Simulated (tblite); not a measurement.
# Geometry relaxation of CH7OSi2

System: CH7OSi2, multiplicity 2, SMILES [SiH3][CH]O[SiH3].
Method: GFN2-xTB geometry optimisation, gas phase (tblite 0.8.0).

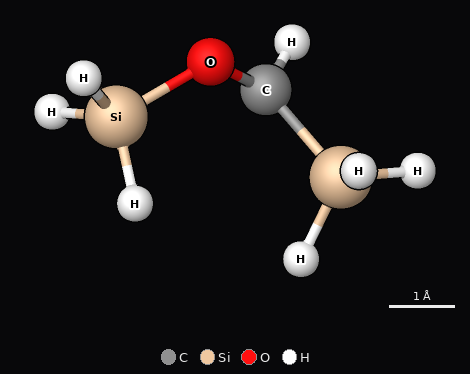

Fig. 1: The input geometry (ball-and-stick view, seen at a tilt). Bond lengths as drawn: C–H 1.04 Å, C–O 1.38 Å, C–Si 1.85 Å, H–Si 1.40 to 1.44 Å and O–Si 1.77 Å.

**Key numbers**

```json
{"quantity": "outcome", "value": "converged"}
{"quantity": "total energy", "value": "−359.6913 eV"}
{"quantity": "hardware", "value": "1 CPU thread, shared host"}
{"quantity": "wall time", "value": "2.5 s"}
{"quantity": "peak memory", "value": "0.18 GiB"}
```

**Input**
```
{"job": {"kind": "relax", "xc": "GFN2-xTB", "basis": "xTB"}, "charge": 0, "multiplicity": 2}
C     -1.581696    -0.289424    -0.774005
Si    -1.522603    -1.261690     0.803204
O     -0.874570     0.900814    -0.765330
Si    -1.420060     2.403684    -0.002288
H     -1.523651    -0.851438    -1.643131
H     -1.622138    -2.628571     0.533147
H     -0.297993    -0.998045     1.472655
H     -2.617928    -0.858938     1.646142
H     -0.364223     3.342295     0.012336
H     -2.503034     2.953167    -0.737919
H     -1.845829     2.150085     1.305754
```

The first line tells a small driver script what to run in tblite; the rest is the geometry in Å.

Run as:
```bash
OMP_NUM_THREADS=1 python <driver script> task.json out
```

**Log**
```
step      E/eV     max force
  0    -358.89821    2.857
  1    -359.20579    1.579
  2    -359.32572    0.786
  3    -359.37114    0.931
  4    -359.50187    0.573
  5    -359.53004    0.439
  6    -359.54618    0.411
  7    -359.56632    0.322
  8    -359.57987    0.305
  9    -359.58891    0.311
 10    -359.59593    0.225
 11    -359.60169    0.242
 12    -359.60747    0.239
 13    -359.61266    0.210
 14    -359.61694    0.166
 15    -359.62025    0.188
 16    -359.62329    0.205
 17    -359.62632    0.214
 18    -359.62913    0.154
 19    -359.63156    0.173
 20    -359.63404    0.208
 21    -359.63683    0.183
 22    -359.63938    0.133
 23    -359.64136    0.142
 24    -359.64333    0.124
 25    -359.64532    0.146
 26    -359.64723    0.128
 27    -359.64901    0.116
 28    -359.65080    0.120
 29    -359.65265    0.102
 30    -359.65436    0.093
 31    -359.65524    0.064
 32    -359.65563    0.088
 33    -359.65596    0.077
 34    -359.65670    0.059
 35    -359.65708    0.050
 36    -359.65729    0.032
 37    -359.65739    0.037
 38    -359.65751    0.044
 39    -359.65768    0.045
 40    -359.65790    0.038
 41    -359.65808    0.029
 42    -359.65820    0.024
 43    -359.65828    0.025
 44    -359.65835    0.026
 45    -359.65845    0.030
 46    -359.65859    0.030
 47    -359.65873    0.026
 48    -359.65884    0.020
 49    -359.65891    0.019
 50    -359.65898    0.023
 51    -359.65910    0.033
 52    -359.65932    0.045
 53    -359.65970    0.055
 54    -359.66018    0.060
 55    -359.66055    0.047
 56    -359.66074    0.033
 57    -359.66086    0.030
 58    -359.66102    0.041
 59    -359.66131    0.052
 60    -359.66171    0.056
 61    -359.66201    0.040
 62    -359.66213    0.023
 63    -359.66219    0.024
 64    -359.66228    0.032
 65    -359.66246    0.048
 66    -359.66283    0.065
 67    -359.66336    0.066
 68    -359.66389    0.053
 69    -359.66427    0.047
 70    -359.66452    0.050
 71    -359.66479    0.057
 72    -359.66527    0.064
 73    -359.66665    0.079
 74    -359.66803    0.119
 75    -359.66869    0.108
 76    -359.66935    0.119
 77    -359.67017    0.109
 78    -359.67091    0.069
 79    -359.67185    0.091
 80    -359.67296    0.101
 81    -359.67442    0.118
 82    -359.67569    0.089
 83    -359.67661    0.089
 84    -359.67730    0.099
 85    -359.67786    0.104
 86    -359.67873    0.109
 87    -359.67971    0.104
 88    -359.68039    0.061
 89    -359.68108    0.062
 90    -359.68165    0.055
 91    -359.68187    0.038
 92    -359.68198    0.025
 93    -359.68205    0.046
 94    -359.68212    0.020
 95    -359.68216    0.016
 96    -359.68219    0.014
 97    -359.68224    0.014
 98    -359.68231    0.018
 99    -359.68239    0.020
100    -359.68248    0.023
101    -359.68256    0.021
102    -359.68267    0.025
103    -359.68280    0.030
104    -359.68300    0.037
105    -359.68329    0.046
106    -359.68373    0.069
107    -359.68446    0.085
108    -359.68563    0.098
109    -359.68699    0.088
110    -359.68770    0.109
111    -359.68771    0.114
112    -359.68852    0.068
113    -359.68864    0.041
114    -359.68890    0.039
115    -359.68921    0.048
116    -359.68944    0.043
117    -359.68977    0.040
118    -359.68992    0.033
119    -359.69013    0.030
120    -359.69033    0.029
121    -359.69050    0.033
122    -359.69064    0.028
123    -359.69074    0.026
124    -359.69083    0.017
125    -359.69088    0.022
126    -359.69092    0.020
127    -359.69096    0.026
128    -359.69105    0.029
129    -359.69115    0.026
130    -359.69122    0.018
131    -359.69125    0.014
132    -359.69126    0.009
133    -359.69128    0.009
134    -359.69128    0.007
```

**Trajectory as extended XYZ (Å, eV, eV/Å), 9 of the 28 frames kept, from step=0 to step=134**
```
11
Properties=species:S:1:pos:R:3:forces:R:3 step=0 energy=-358.89821
C    -1.5817   -0.2894   -0.7740    1.0450   1.5100   1.8930
Si   -1.5226   -1.2617    0.8032   -0.5060   1.0590  -0.0690
O    -0.8746    0.9008   -0.7653   -1.5870   1.1840   0.4270
Si   -1.4201    2.4037   -0.0023    0.7940  -2.2780  -1.5300
H    -1.5237   -0.8514   -1.6431    0.1380  -0.3410  -1.8130
H    -1.6221   -2.6286    0.5331   -0.1560  -1.5320  -0.4030
H    -0.2980   -0.9980    1.4727    0.8620   0.1800   0.5440
H    -2.6179   -0.8589    1.6461   -0.4520   0.1790   0.4060
H    -0.3642    3.3423    0.0123    1.0290   0.3210  -0.2040
H    -2.5030    2.9532   -0.7379   -0.7420   0.1730  -0.6500
H    -1.8458    2.1501    1.3058   -0.4240  -0.4540   1.4000
11
Properties=species:S:1:pos:R:3:forces:R:3 step=15 energy=-359.62025
C    -1.3584   -0.2851   -0.7488   -0.0200  -0.0220   0.0160
Si   -1.4804   -1.2359    0.8365   -0.0620   0.0290   0.0140
O    -1.1255    1.0273   -0.8265   -0.1560  -0.1030   0.0210
Si   -1.4854    2.3809    0.0002    0.0830  -0.1190  -0.0760
H    -1.4801   -0.7466   -1.7274    0.0960   0.0700   0.1290
H    -1.6580   -2.6392    0.4625    0.0560   0.0450  -0.0260
H    -0.2782   -1.0265    1.6589   -0.0300  -0.0330  -0.0370
H    -2.6292   -0.8333    1.6720    0.0430   0.0330  -0.0690
H    -0.2352    3.1211   -0.1083    0.0140   0.0380   0.0000
H    -2.5814    2.9865   -0.7569   -0.0210   0.0440   0.0760
H    -1.8619    2.1127    1.3883   -0.0030   0.0170  -0.0470
11
Properties=species:S:1:pos:R:3:forces:R:3 step=35 energy=-359.65708
C    -1.3664   -0.2972   -0.7491    0.0070   0.0090  -0.0200
Si   -1.4846   -1.2244    0.8454   -0.0120  -0.0120  -0.0470
O    -1.4043    1.0249   -0.8940   -0.0020  -0.0300  -0.0110
Si   -1.5071    2.3770   -0.0057   -0.0020  -0.0110   0.0020
H    -1.2591   -0.8039   -1.7029    0.0000   0.0220   0.0310
H    -1.6215   -2.6243    0.4500    0.0000  -0.0160   0.0080
H    -0.2989   -1.0616    1.6987    0.0220   0.0370   0.0030
H    -2.6461   -0.7859    1.6276   -0.0210   0.0090   0.0180
H    -0.2128    3.0392   -0.1556    0.0260  -0.0030  -0.0040
H    -2.5852    3.1071   -0.6668    0.0000  -0.0040   0.0160
H    -1.7877    2.1110    1.4030   -0.0170  -0.0020   0.0050
11
Properties=species:S:1:pos:R:3:forces:R:3 step=50 energy=-359.65898
C    -1.3716   -0.3012   -0.7602   -0.0140   0.0010   0.0080
Si   -1.4920   -1.2159    0.8401    0.0100  -0.0080  -0.0090
O    -1.4250    1.0202   -0.9025   -0.0090   0.0150  -0.0140
Si   -1.5051    2.3642    0.0005    0.0030   0.0130   0.0100
H    -1.2427   -0.8038   -1.7119   -0.0140  -0.0060   0.0010
H    -1.6070   -2.6246    0.4707    0.0050  -0.0100   0.0000
H    -0.3014   -1.0069    1.6786   -0.0010   0.0120   0.0200
H    -2.6592   -0.7870    1.6226    0.0050   0.0020  -0.0100
H    -0.1976    3.0022   -0.1517   -0.0010   0.0010   0.0120
H    -2.5780    3.1160   -0.6442    0.0100  -0.0070  -0.0060
H    -1.7942    2.0987    1.4087    0.0070  -0.0120  -0.0130
11
Properties=species:S:1:pos:R:3:forces:R:3 step=70 energy=-359.66452
C    -1.4148   -0.3001   -0.7817   -0.0320   0.0020   0.0000
Si   -1.4756   -1.1820    0.8401    0.0040  -0.0030  -0.0160
O    -1.4914    1.0193   -0.9468   -0.0170  -0.0060  -0.0100
Si   -1.4840    2.3369    0.0027    0.0300   0.0050   0.0400
H    -1.3889   -0.8265   -1.7277    0.0100   0.0070  -0.0360
H    -1.4348   -2.6051    0.5109    0.0170   0.0070   0.0020
H    -0.3378   -0.7998    1.6888   -0.0060  -0.0080   0.0130
H    -2.7057   -0.8702    1.5826    0.0020  -0.0050   0.0200
H    -0.1330    2.8968   -0.0547    0.0050  -0.0080  -0.0040
H    -2.4742    3.1888   -0.6453    0.0050  -0.0250  -0.0250
H    -1.8333    2.0039    1.3818   -0.0190   0.0340   0.0160
11
Properties=species:S:1:pos:R:3:forces:R:3 step=85 energy=-359.67786
C    -1.5513   -0.2920   -0.7804    0.0230  -0.0130  -0.0640
Si   -1.4449   -1.1858    0.8300   -0.0440   0.0140   0.0880
O    -1.6506    1.0256   -0.9315   -0.0250   0.0480   0.0070
Si   -1.4549    2.3364    0.0117   -0.0360   0.0010  -0.0980
H    -1.6038   -0.8114   -1.7310   -0.0160   0.0030   0.0060
H    -1.0929   -2.5619    0.4926   -0.0010  -0.0170   0.0040
H    -0.4406   -0.5611    1.6976    0.0650  -0.0010  -0.0070
H    -2.7081   -1.1505    1.5879   -0.0050  -0.0240  -0.0330
H    -0.0246    2.6389    0.0773    0.0150   0.0270   0.0130
H    -2.2279    3.3038   -0.7619    0.0590  -0.0450   0.0340
H    -1.9743    2.1199    1.3584   -0.0330   0.0080   0.0500
11
Properties=species:S:1:pos:R:3:forces:R:3 step=100 energy=-359.68248
C    -1.6172   -0.2895   -0.7720   -0.0060   0.0030   0.0050
Si   -1.4229   -1.1905    0.8299    0.0070   0.0200  -0.0020
O    -1.7062    1.0300   -0.9189    0.0030   0.0040   0.0060
Si   -1.4391    2.3381    0.0103   -0.0060  -0.0120   0.0020
H    -1.7748   -0.8101   -1.7100    0.0010   0.0030  -0.0090
H    -0.9228   -2.5205    0.4887   -0.0120  -0.0190  -0.0070
H    -0.4721   -0.4671    1.6798    0.0060   0.0030   0.0150
H    -2.6890   -1.3135    1.5724    0.0160   0.0030   0.0040
H     0.0021    2.5344    0.1865   -0.0090  -0.0080  -0.0010
H    -2.0617    3.3412   -0.8412    0.0090   0.0050   0.0020
H    -2.0701    2.2093    1.3249   -0.0090  -0.0030  -0.0140
11
Properties=species:S:1:pos:R:3:forces:R:3 step=120 energy=-359.69033
C    -1.5993   -0.2921   -0.7861   -0.0120   0.0020   0.0090
Si   -1.3529   -1.1707    0.8206    0.0020   0.0180   0.0010
O    -1.6988    1.0264   -0.9418    0.0020   0.0050   0.0010
Si   -1.5161    2.3231    0.0246    0.0140  -0.0010  -0.0050
H    -1.7356   -0.8200   -1.7233   -0.0010   0.0120   0.0020
H    -1.1697   -2.5763    0.4710    0.0060  -0.0200  -0.0030
H    -0.1789   -0.6372    1.5245   -0.0030  -0.0030   0.0020
H    -2.5056   -1.0204    1.7230    0.0030   0.0030  -0.0010
H    -0.1124    2.4563    0.4245   -0.0260  -0.0050   0.0120
H    -1.9474    3.3562   -0.9055   -0.0040  -0.0100   0.0000
H    -2.3570    2.2165    1.2191    0.0190  -0.0010  -0.0160
11
Properties=species:S:1:pos:R:3:forces:R:3 step=134 energy=-359.69128
C    -1.6202   -0.2916   -0.7842    0.0000   0.0010   0.0020
Si   -1.3123   -1.1663    0.8136    0.0010  -0.0050   0.0020
O    -1.7013    1.0272   -0.9462   -0.0010   0.0030   0.0040
Si   -1.5444    2.3210    0.0278   -0.0060   0.0030  -0.0020
H    -1.7776   -0.8211   -1.7167   -0.0010   0.0010  -0.0050
H    -1.2312   -2.5835    0.4682    0.0010  -0.0010   0.0040
H    -0.0654   -0.7039    1.4389    0.0010  -0.0020  -0.0010
H    -2.3923   -0.9351    1.7851   -0.0010   0.0020  -0.0030
H    -0.1906    2.3906    0.5808    0.0040   0.0010  -0.0030
H    -1.8334    3.3614   -0.9475    0.0030  -0.0020   0.0030
H    -2.5052    2.2630    1.1309   -0.0030  -0.0010  -0.0010
```

Hardware used: one thread of Arm Neoverse V1. The machine was shared with other jobs.
